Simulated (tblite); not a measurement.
## Run report: C₆H₉ClOSi₂, geometry relaxation

System: C₆H₉ClOSi₂.
Method: GFN2-xTB geometry optimisation, gas phase (tblite 0.8.0).

It belongs to a series of runs on one base structure; here: SiH2 inserted into a C-C bond.

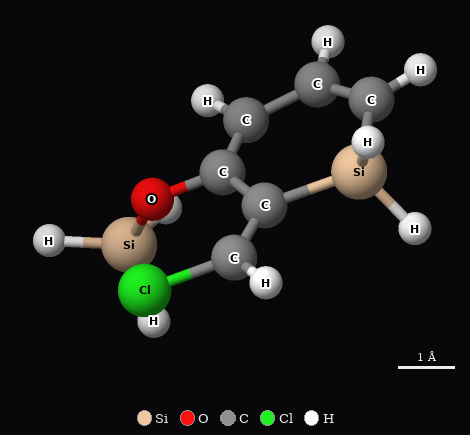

Figure 1. The input geometry (ball-and-stick view, seen at a tilt).

**Results in brief**

```csv
quantity,value
outcome,converged
total energy,−802.9142 eV
hardware,"1 CPU thread, shared host"
wall time,0.85 s
peak memory,0.18 GiB
```

**The input**
```
{"job": {"kind": "relax", "xc": "GFN2-xTB", "basis": "xTB"}, "charge": 0, "multiplicity": 1}
Si     3.007600    -0.209200    -0.079500
O      1.640100     0.680200     0.567300
C      0.360400     0.191700     0.432600
C      0.056500    -0.925700     1.019200
C     -1.220900    -1.599800     1.007500
C     -2.307700    -1.195500     0.374300
Si    -2.281100     0.375000    -0.591300
C     -0.554000     0.990500    -0.370800
C     -0.114000     2.088300    -0.907700
Cl     1.518100     2.691300    -0.711700
H      4.214500     0.197800     0.636000
H      3.154800     0.017900    -1.513300
H      2.784200    -1.633200     0.133600
H      0.859400    -1.413200     1.597300
H     -1.305600    -2.524700     1.553700
H     -3.179900    -1.766400     0.443000
H     -2.555100    -0.006000    -1.989700
H     -3.278900     1.350100    -0.092300
H     -0.808400     2.700100    -1.515700
```

The first line tells a small driver script what to run in tblite; the rest is the geometry in Å.

Command:
```bash
OMP_NUM_THREADS=1 python <driver script> task.json out
```

**What the program printed**
```
step      E/eV     max force
  0    -802.03508    3.541
  1    -802.35832    2.501
  2    -802.55042    1.304
  3    -802.65858    1.133
  4    -802.72138    0.793
  5    -802.78358    0.444
  6    -802.80386    0.416
  7    -802.82226    0.290
  8    -802.83773    0.249
  9    -802.84755    0.225
 10    -802.85439    0.257
 11    -802.86085    0.220
 12    -802.86685    0.217
 13    -802.87079    0.149
 14    -802.87433    0.190
 15    -802.87924    0.211
 16    -802.88445    0.213
 17    -802.88782    0.131
 18    -802.88930    0.072
 19    -802.89006    0.071
 20    -802.89079    0.074
 21    -802.89167    0.084
 22    -802.89272    0.106
 23    -802.89411    0.122
 24    -802.89596    0.103
 25    -802.89799    0.097
 26    -802.89959    0.082
 27    -802.90065    0.070
 28    -802.90151    0.071
 29    -802.90245    0.076
 30    -802.90338    0.069
 31    -802.90413    0.061
 32    -802.90471    0.059
 33    -802.90523    0.051
 34    -802.90578    0.053
 35    -802.90632    0.056
 36    -802.90685    0.054
 37    -802.90740    0.053
 38    -802.90804    0.056
 39    -802.90873    0.069
 40    -802.90931    0.054
 41    -802.90967    0.040
 42    -802.90991    0.038
 43    -802.91019    0.045
 44    -802.91056    0.045
 45    -802.91091    0.043
 46    -802.91117    0.038
 47    -802.91136    0.037
 48    -802.91156    0.040
 49    -802.91180    0.036
 50    -802.91205    0.038
 51    -802.91228    0.036
 52    -802.91251    0.038
 53    -802.91275    0.042
 54    -802.91297    0.038
 55    -802.91315    0.028
 56    -802.91330    0.035
 57    -802.91346    0.036
 58    -802.91363    0.039
 59    -802.91377    0.027
 60    -802.91386    0.022
 61    -802.91393    0.021
 62    -802.91398    0.018
 63    -802.91403    0.018
 64    -802.91407    0.013
 65    -802.91410    0.015
 66    -802.91414    0.015
 67    -802.91417    0.016
 68    -802.91420    0.013
 69    -802.91423    0.010
```

**Trajectory as extended XYZ (Å, eV, eV/Å), 12 of the 70 frames kept, from step=0 to step=69**
```
19
Properties=species:S:1:pos:R:3:forces:R:3 step=0 energy=-802.03508
Si    3.0076   -0.2092   -0.0795   -1.1810   0.7680   0.8160
O     1.6401    0.6802    0.5673    1.5440  -2.5310  -0.3250
C     0.3604    0.1917    0.4326    1.1630   2.2030  -0.9730
C     0.0565   -0.9257    1.0192   -0.5780  -3.0090   1.7750
C    -1.2209   -1.5998    1.0075    0.7320  -0.3880   0.5100
C    -2.3077   -1.1955    0.3743    0.1840   0.9280  -0.3390
Si   -2.2811    0.3750   -0.5913   -1.1810   0.0550  -0.4490
C    -0.5540    0.9905   -0.3708    0.6140  -1.3780   1.1040
C    -0.1140    2.0883   -0.9077    0.3200   2.3610  -1.3060
Cl    1.5181    2.6913   -0.7117   -0.9480   1.4170  -1.1130
H     4.2145    0.1978    0.6360   -0.3310   0.2330   0.0950
H     3.1548    0.0179   -1.5133   -0.1600   0.1380  -0.0330
H     2.7842   -1.6332    0.1336   -0.0950  -0.0740  -0.0020
H     0.8594   -1.4132    1.5973   -0.5150   0.1730  -0.2690
H    -1.3056   -2.5247    1.5537    0.3910  -0.2120   0.2640
H    -3.1799   -1.7664    0.4430   -1.0780  -0.7180   0.0610
H    -2.5551   -0.0060   -1.9897    0.0400   0.2360  -0.0360
H    -3.2789    1.3501   -0.0923    0.2030  -0.0800  -0.1230
H    -0.8084    2.7001   -1.5157    0.8740  -0.1230   0.3420
19
Properties=species:S:1:pos:R:3:forces:R:3 step=6 energy=-802.80386
Si    3.0114   -0.2353   -0.0759   -0.1290  -0.0020   0.0910
O     1.7174    0.5162    0.5651   -0.0210   0.2420  -0.1140
C     0.4065    0.1602    0.4415   -0.0420   0.0000  -0.0350
C     0.0378   -0.9790    1.0673    0.0240  -0.0350   0.0010
C    -1.2334   -1.6327    1.0432   -0.1470   0.0690  -0.0010
C    -2.3268   -1.1915    0.3937    0.2330  -0.0520   0.1130
Si   -2.2838    0.3837   -0.6074    0.0710  -0.0780   0.0790
C    -0.4862    0.9914   -0.3471    0.0160   0.0380  -0.1170
C    -0.1081    2.1376   -0.9287    0.0190   0.0120   0.0000
Cl    1.4364    2.8885   -0.8446    0.0470   0.0760  -0.0050
H     4.1521    0.2494    0.6649    0.0130   0.1920   0.1980
H     3.1225    0.0398   -1.4952   -0.0190   0.0690  -0.2620
H     2.7825   -1.6510    0.1255    0.1090  -0.3970  -0.0590
H     0.8416   -1.4549    1.6165   -0.1760  -0.1290   0.0340
H    -1.2626   -2.5651    1.5936   -0.0740  -0.0220   0.0360
H    -3.2215   -1.7943    0.4413   -0.0370   0.0230  -0.0210
H    -2.5549    0.0380   -2.0234    0.0900   0.2030   0.1470
H    -3.2703    1.3682   -0.1069    0.2140  -0.0690  -0.1230
H    -0.7704    2.7398   -1.5308   -0.1920  -0.1390   0.0380
19
Properties=species:S:1:pos:R:3:forces:R:3 step=13 energy=-802.87079
Si    3.0098   -0.2604   -0.0796    0.0450   0.0060  -0.0110
O     1.7195    0.5174    0.5268   -0.0150  -0.0110   0.0880
C     0.4148    0.1517    0.4358   -0.0330  -0.0890  -0.0230
C     0.0363   -0.9844    1.0692   -0.0310  -0.0840   0.0520
C    -1.2386   -1.6365    1.0638   -0.0370   0.0080   0.0000
C    -2.3216   -1.1991    0.4048   -0.0170   0.0400  -0.0460
Si   -2.2448    0.3715   -0.5920   -0.0360   0.0300  -0.0300
C    -0.4619    0.9879   -0.3582   -0.0680  -0.1060   0.0790
C    -0.1084    2.1422   -0.9355   -0.0690  -0.0200  -0.0060
Cl    1.4112    2.9415   -0.8713   -0.0280  -0.0050   0.0040
H     4.0875    0.3021    0.7084    0.0320   0.0530   0.0760
H     3.1067    0.0435   -1.5020    0.0390  -0.0110  -0.1310
H     2.8392   -1.7024    0.0905    0.0760  -0.0520  -0.0190
H     0.8046   -1.4959    1.6331    0.0870   0.0580  -0.0190
H    -1.2816   -2.5685    1.6197    0.0130   0.0820   0.0160
H    -3.2288   -1.7841    0.4379   -0.0050   0.0030   0.0150
H    -2.5190    0.1086   -2.0086    0.0500   0.0070  -0.1050
H    -3.2090    1.3741   -0.1314    0.0090   0.0910   0.0680
H    -0.8257    2.6999   -1.5187   -0.0100  -0.0010  -0.0070
19
Properties=species:S:1:pos:R:3:forces:R:3 step=19 energy=-802.89006
Si    3.0217   -0.2590   -0.0893    0.0610  -0.0130  -0.0160
O     1.7192    0.4922    0.5266    0.0110  -0.0110  -0.0190
C     0.4149    0.1300    0.4323   -0.0050   0.0270  -0.0130
C     0.0359   -0.9988    1.0744   -0.0230  -0.0250   0.0090
C    -1.2487   -1.6286    1.0676    0.0020  -0.0110   0.0330
C    -2.3258   -1.1929    0.3945   -0.0120  -0.0020   0.0170
Si   -2.2525    0.3771   -0.6030    0.0120  -0.0260   0.0150
C    -0.4680    0.9664   -0.3499   -0.0170  -0.0360  -0.0150
C    -0.1301    2.1226   -0.9303   -0.0110   0.0170   0.0040
Cl    1.3784    2.9390   -0.8716    0.0150   0.0020   0.0030
H     4.0548    0.3353    0.7415    0.0270   0.0090  -0.0340
H     3.1169    0.0314   -1.5224    0.0330   0.0120   0.0330
H     2.9056   -1.7146    0.0625    0.0430   0.0560   0.0070
H     0.8182   -1.4953    1.6343   -0.0460  -0.0380  -0.0110
H    -1.3010   -2.5456    1.6436   -0.0410   0.0000   0.0130
H    -3.2346   -1.7746    0.4419   -0.0150   0.0050   0.0010
H    -2.4809    0.1441   -2.0356   -0.0270   0.0090  -0.0230
H    -3.1744    1.4105   -0.1159   -0.0180   0.0080  -0.0010
H    -0.8594    2.6702   -1.5086    0.0130   0.0160  -0.0010
19
Properties=species:S:1:pos:R:3:forces:R:3 step=25 energy=-802.89799
Si    3.0562   -0.2458   -0.0948   -0.0730   0.0290   0.0080
O     1.7225    0.4660    0.5051   -0.0270  -0.0540  -0.0120
C     0.4147    0.1091    0.4233   -0.0160  -0.0480  -0.0030
C     0.0216   -1.0121    1.0773    0.0380   0.0350  -0.0600
C    -1.2708   -1.6263    1.0854   -0.0410   0.0360  -0.0510
C    -2.3418   -1.1901    0.4019   -0.0290   0.0070  -0.0280
Si   -2.2602    0.3707   -0.6091   -0.0150   0.0500  -0.0330
C    -0.4718    0.9476   -0.3565    0.0240   0.0760  -0.0080
C    -0.1436    2.1148   -0.9234    0.0740  -0.0320  -0.0130
Cl    1.3682    2.9322   -0.8646   -0.0280  -0.0170   0.0160
H     4.0771    0.3684    0.7336    0.0200   0.0470   0.0070
H     3.1589    0.0421   -1.5247    0.0270   0.0370  -0.0260
H     2.9817   -1.6980    0.0587    0.0220  -0.0570   0.0270
H     0.7944   -1.5288    1.6285    0.0440  -0.0050   0.0270
H    -1.3437   -2.5345    1.6731    0.0210   0.0150   0.0150
H    -3.2532   -1.7666    0.4488   -0.0430   0.0000   0.0200
H    -2.4868    0.1691   -2.0527   -0.0260  -0.0190   0.0920
H    -3.1649    1.4224   -0.1139    0.0110  -0.0620  -0.0290
H    -0.8685    2.6688   -1.5034    0.0170  -0.0400   0.0500
19
Properties=species:S:1:pos:R:3:forces:R:3 step=31 energy=-802.90413
Si    3.0774   -0.2375   -0.0999   -0.0060   0.0000   0.0080
O     1.7204    0.4340    0.4876    0.0250   0.0390   0.0020
C     0.4113    0.0879    0.4109    0.0420  -0.0390  -0.0200
C     0.0121   -1.0283    1.0664   -0.0200   0.0060   0.0110
C    -1.2921   -1.6197    1.0864    0.0000  -0.0330  -0.0030
C    -2.3625   -1.1865    0.3997    0.0160   0.0090   0.0150
Si   -2.2636    0.3721   -0.6123   -0.0070   0.0030   0.0030
C    -0.4712    0.9378   -0.3603    0.0270  -0.0250   0.0000
C    -0.1340    2.1033   -0.9225   -0.0240   0.0060   0.0210
Cl    1.3687    2.9280   -0.8533    0.0420  -0.0160   0.0120
H     4.0889    0.4080    0.7220   -0.0480   0.0250   0.0090
H     3.1992    0.0648   -1.5268   -0.0080   0.0010  -0.0050
H     3.0463   -1.6921    0.0668    0.0150  -0.0100  -0.0020
H     0.7815   -1.5484    1.6238   -0.0190   0.0110  -0.0320
H    -1.3696   -2.5138    1.6943   -0.0090  -0.0250   0.0010
H    -3.2812   -1.7530    0.4609    0.0120   0.0380   0.0140
H    -2.5071    0.1740   -2.0472   -0.0140  -0.0340  -0.0210
H    -3.1669    1.4189   -0.1184   -0.0220   0.0170   0.0120
H    -0.8674    2.6597   -1.4857   -0.0030   0.0270  -0.0240
19
Properties=species:S:1:pos:R:3:forces:R:3 step=38 energy=-802.90804
Si    3.0885   -0.2326   -0.1030    0.0210   0.0130   0.0180
O     1.7213    0.4197    0.4805   -0.0210  -0.0200  -0.0190
C     0.4141    0.0696    0.3926   -0.0230   0.0020   0.0310
C     0.0083   -1.0405    1.0542   -0.0180  -0.0460   0.0000
C    -1.3009   -1.6242    1.0846    0.0130   0.0070   0.0090
C    -2.3698   -1.1751    0.4064   -0.0020  -0.0020   0.0270
Si   -2.2673    0.3777   -0.6159   -0.0040  -0.0490   0.0260
C    -0.4674    0.9270   -0.3739   -0.0160  -0.0240   0.0260
C    -0.1276    2.1013   -0.9156   -0.0060  -0.0200  -0.0300
Cl    1.3837    2.9075   -0.8382    0.0460   0.0300  -0.0020
H     4.0682    0.4527    0.7251   -0.0130   0.0000   0.0060
H     3.2166    0.0762   -1.5289   -0.0170  -0.0260   0.0070
H     3.0938   -1.6887    0.0713    0.0040   0.0420  -0.0130
H     0.7759   -1.5625    1.6118   -0.0080   0.0050  -0.0260
H    -1.3864   -2.5141    1.7008    0.0100   0.0300  -0.0460
H    -3.2990   -1.7222    0.4801    0.0110   0.0100   0.0150
H    -2.5298    0.1510   -2.0440    0.0050   0.0000  -0.0120
H    -3.1768    1.4196   -0.1180    0.0210   0.0160  -0.0120
H    -0.8553    2.6669   -1.4772   -0.0030   0.0340  -0.0030
19
Properties=species:S:1:pos:R:3:forces:R:3 step=44 energy=-802.91056
Si    3.1011   -0.2195   -0.1020    0.0090  -0.0010  -0.0170
O     1.7151    0.3995    0.4666   -0.0050   0.0080   0.0200
C     0.4093    0.0523    0.3822   -0.0180   0.0330  -0.0130
C     0.0019   -1.0572    1.0430    0.0100  -0.0100  -0.0090
C    -1.3110   -1.6263    1.0861   -0.0030  -0.0040   0.0000
C    -2.3819   -1.1648    0.4212   -0.0200  -0.0020  -0.0060
Si   -2.2727    0.3736   -0.6175    0.0290   0.0300  -0.0020
C    -0.4697    0.9181   -0.3788   -0.0070   0.0120  -0.0170
C    -0.1216    2.0923   -0.9169    0.0130   0.0290   0.0170
Cl    1.3968    2.8954   -0.8291   -0.0340  -0.0220  -0.0150
H     4.0497    0.4962    0.7354    0.0060   0.0010  -0.0020
H     3.2272    0.0748   -1.5309   -0.0040   0.0030   0.0030
H     3.1469   -1.6734    0.0691    0.0010   0.0010   0.0190
H     0.7705   -1.5830    1.5933    0.0170  -0.0230  -0.0030
H    -1.4014   -2.5144    1.7005    0.0100  -0.0210   0.0060
H    -3.3161   -1.6985    0.5067   -0.0300  -0.0250   0.0220
H    -2.5410    0.1389   -2.0440    0.0110  -0.0040   0.0030
H    -3.1680    1.4290   -0.1251    0.0000   0.0230  -0.0120
H    -0.8451    2.6764   -1.4672    0.0160  -0.0250   0.0060
19
Properties=species:S:1:pos:R:3:forces:R:3 step=50 energy=-802.91205
Si    3.1024   -0.2115   -0.1007   -0.0130  -0.0030   0.0100
O     1.7113    0.3970    0.4687    0.0080  -0.0060   0.0130
C     0.4057    0.0496    0.3798    0.0180  -0.0220  -0.0100
C     0.0000   -1.0677    1.0300    0.0030   0.0190  -0.0060
C    -1.3158   -1.6317    1.0821    0.0060  -0.0040  -0.0160
C    -2.3933   -1.1626    0.4313    0.0170   0.0140   0.0090
Si   -2.2730    0.3754   -0.6134   -0.0330  -0.0080   0.0020
C    -0.4699    0.9188   -0.3798   -0.0110   0.0100   0.0280
C    -0.1173    2.0945   -0.9121   -0.0100  -0.0270  -0.0170
Cl    1.4047    2.8864   -0.8329    0.0010   0.0050  -0.0040
H     4.0421    0.5145    0.7377    0.0110   0.0090  -0.0110
H     3.2241    0.0739   -1.5316   -0.0030   0.0090   0.0040
H     3.1649   -1.6634    0.0799   -0.0030  -0.0070   0.0150
H     0.7721   -1.5979    1.5727   -0.0120  -0.0120  -0.0140
H    -1.3996   -2.5235    1.6933   -0.0110  -0.0020  -0.0030
H    -3.3301   -1.6933    0.5316    0.0230   0.0290  -0.0090
H    -2.5386    0.1269   -2.0393    0.0140   0.0000   0.0180
H    -3.1621    1.4459   -0.1388    0.0090  -0.0080  -0.0090
H    -0.8372    2.6780   -1.4659   -0.0140   0.0040   0.0010
19
Properties=species:S:1:pos:R:3:forces:R:3 step=56 energy=-802.91330
Si    3.1049   -0.2061   -0.0963   -0.0020   0.0050   0.0150
O     1.7101    0.3905    0.4760   -0.0010   0.0130  -0.0190
C     0.4054    0.0428    0.3756    0.0040  -0.0050   0.0340
C    -0.0002   -1.0806    1.0148   -0.0010  -0.0120   0.0020
C    -1.3176   -1.6383    1.0746   -0.0100   0.0060   0.0080
C    -2.3992   -1.1531    0.4437   -0.0030   0.0030  -0.0040
Si   -2.2763    0.3790   -0.6068    0.0050   0.0060  -0.0050
C    -0.4729    0.9193   -0.3729    0.0230  -0.0150  -0.0080
C    -0.1182    2.0906   -0.9132   -0.0010  -0.0020   0.0090
Cl    1.4070    2.8764   -0.8409    0.0150   0.0080  -0.0110
H     4.0394    0.5386    0.7314    0.0110   0.0050  -0.0030
H     3.2204    0.0785   -1.5279   -0.0060  -0.0120   0.0020
H     3.1842   -1.6557    0.0993   -0.0010   0.0050  -0.0020
H     0.7707   -1.6224    1.5469    0.0140   0.0010  -0.0080
H    -1.4034   -2.5314    1.6838   -0.0020  -0.0030  -0.0120
H    -3.3390   -1.6747    0.5532   -0.0070   0.0120  -0.0020
H    -2.5302    0.1144   -2.0305   -0.0010  -0.0020  -0.0130
H    -3.1577    1.4630   -0.1548   -0.0170  -0.0030   0.0100
H    -0.8373    2.6786   -1.4634   -0.0200  -0.0100   0.0080
19
Properties=species:S:1:pos:R:3:forces:R:3 step=63 energy=-802.91403
Si    3.1062   -0.2019   -0.0904    0.0070   0.0010   0.0000
O     1.7097    0.3927    0.4790    0.0010  -0.0010   0.0060
C     0.4066    0.0398    0.3787   -0.0030   0.0080   0.0000
C     0.0018   -1.0887    1.0094   -0.0030  -0.0060  -0.0080
C    -1.3190   -1.6400    1.0709    0.0060  -0.0050  -0.0020
C    -2.4017   -1.1455    0.4488    0.0010  -0.0030  -0.0010
Si   -2.2765    0.3830   -0.6056    0.0180   0.0020   0.0030
C    -0.4713    0.9177   -0.3686    0.0020   0.0010   0.0040
C    -0.1177    2.0883   -0.9107    0.0010   0.0030  -0.0010
Cl    1.4092    2.8744   -0.8529   -0.0130  -0.0070  -0.0070
H     4.0440    0.5513    0.7265   -0.0040  -0.0010  -0.0010
H     3.2140    0.0741   -1.5240    0.0000  -0.0100  -0.0060
H     3.1899   -1.6504    0.1107    0.0030   0.0030   0.0050
H     0.7752   -1.6370    1.5318   -0.0100   0.0040   0.0020
H    -1.4066   -2.5377    1.6730   -0.0010   0.0030   0.0000
H    -3.3450   -1.6596    0.5621    0.0000  -0.0020   0.0040
H    -2.5242    0.1090   -2.0289   -0.0030   0.0060  -0.0080
H    -3.1614    1.4670   -0.1600   -0.0090  -0.0030   0.0040
H    -0.8429    2.6728   -1.4572    0.0060   0.0050   0.0050
19
Properties=species:S:1:pos:R:3:forces:R:3 step=69 energy=-802.91423
Si    3.1080   -0.1995   -0.0894    0.0000  -0.0030  -0.0020
O     1.7107    0.3917    0.4822   -0.0030   0.0000   0.0000
C     0.4078    0.0384    0.3790   -0.0040   0.0010  -0.0080
C     0.0018   -1.0926    1.0043    0.0020   0.0030   0.0090
C    -1.3197   -1.6418    1.0677    0.0010   0.0000   0.0010
C    -2.4027   -1.1440    0.4493    0.0000  -0.0040  -0.0040
Si   -2.2749    0.3839   -0.6054   -0.0060   0.0000  -0.0010
C    -0.4702    0.9177   -0.3662   -0.0060   0.0030  -0.0050
C    -0.1181    2.0883   -0.9092    0.0030   0.0040  -0.0050
Cl    1.4092    2.8724   -0.8600    0.0060  -0.0020   0.0000
H     4.0435    0.5583    0.7255   -0.0010   0.0040  -0.0050
H     3.2130    0.0671   -1.5254   -0.0020  -0.0020   0.0050
H     3.1972   -1.6467    0.1169    0.0030  -0.0040   0.0070
H     0.7732   -1.6414    1.5282    0.0070  -0.0050   0.0010
H    -1.4089   -2.5387    1.6706    0.0040  -0.0010   0.0010
H    -3.3475   -1.6540    0.5676   -0.0030  -0.0040  -0.0020
H    -2.5231    0.1119   -2.0296    0.0040   0.0050   0.0000
H    -3.1643    1.4647   -0.1605   -0.0010   0.0010   0.0040
H    -0.8446    2.6736   -1.4530   -0.0020   0.0040   0.0040
```

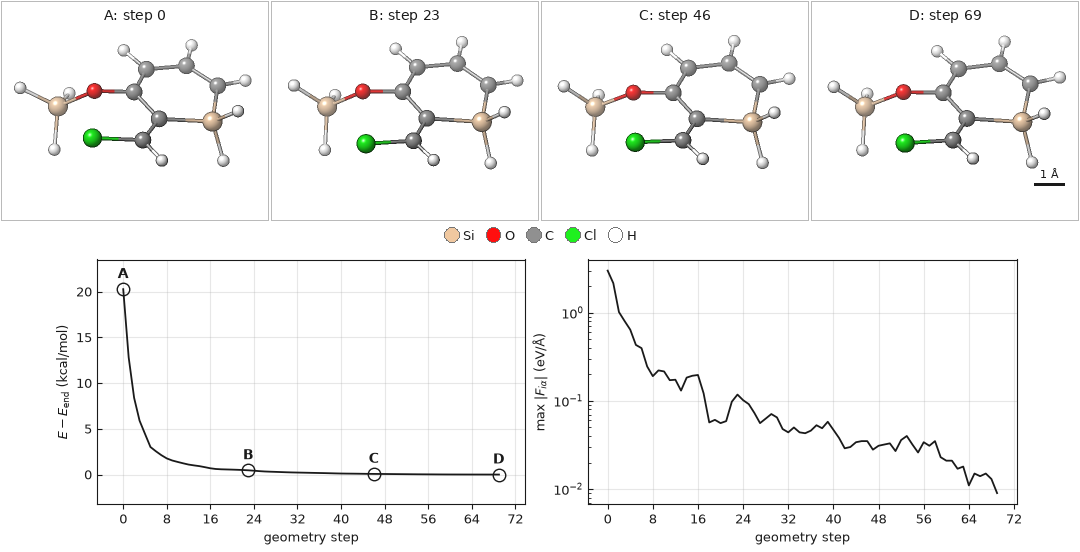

Figure 2. Frames of the relaxation (ball-and-stick view, seen at a tilt) above the curves, on which the letters mark them (steps are counted from 0).

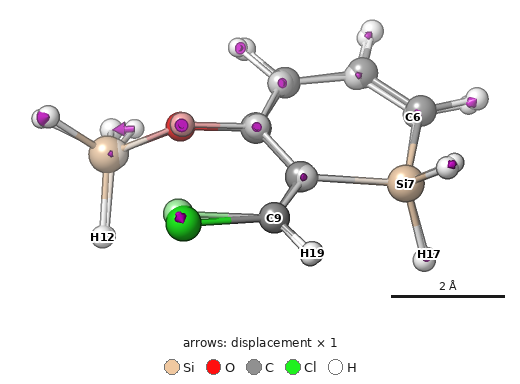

Figure 3. Start (faint) and end (solid) with the displacements as pink arrows, at true length (ball-and-stick view, seen at a tilt). The two geometries are laid on each other by the best rigid fit. The largest moves after the best rigid fit, 0.41 Å, are those of H11 and H13. Largest moves by element: H 0.41 Å, O 0.31 Å, Cl 0.26 Å, C 0.18 Å, Si 0.10 Å. Distances before and after: Si1–O2 1.755 → 1.621 Å, C3–C4 1.298 → 1.355 Å, Si7–C8 1.847 → 1.897 Å, C8–C9 1.299 → 1.338 Å. Among the angles that change: Si1–O2–C3 120.6° → 135.0°, O2–Si1–H11 108.8° → 99.6°, Si7–C8–C9 123.3° → 116.5°. After 69 geometry steps the energy has fallen by 20.3 kcal/mol. The largest force component goes from 3 to 0.009 eV/Å. (Atoms are counted from 1 in the order of the input.)

Hardware used: one thread of Arm Neoverse V1. The machine was shared with other jobs.
